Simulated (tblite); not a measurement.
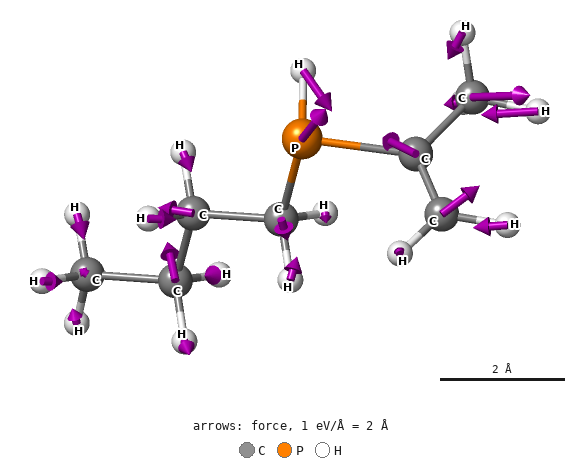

Starting geometry of C7H15P with the computed forces as purple arrows. Style: ball-and-stick. Shown at a tilt.

Level of theory: GFN2-xTB geometry optimisation, gas phase (tblite 0.8.0). 

What follows when this structure is relaxed?

It isn't relaxed: the largest force vector, on a C atom, is 0.72 eV/Å. The final displacements follow the starting forces only in part (cosine between the two patterns 0.35). The largest moves after the best rigid fit, 0.086 Å, are those of H atoms. Largest moves by element: H 0.086 Å, C 0.044 Å, P 0.025 Å. Some distances before and after: C–P 1.865 → 1.838 Å, H–P 1.423 → 1.403 Å, C–H 1.105 → 1.088 Å, C–P 1.854 → 1.867 Å. Bond angles that change, for instance: C–P–H 99.1° → 95.3°, H–C–H 106.6° → 108.9°. After 43 geometry steps the energy has fallen by 0.059 eV. Cost: 0.33 s on 1 thread of Intel(R) Xeon(R) Platinum 8488C (shared host).
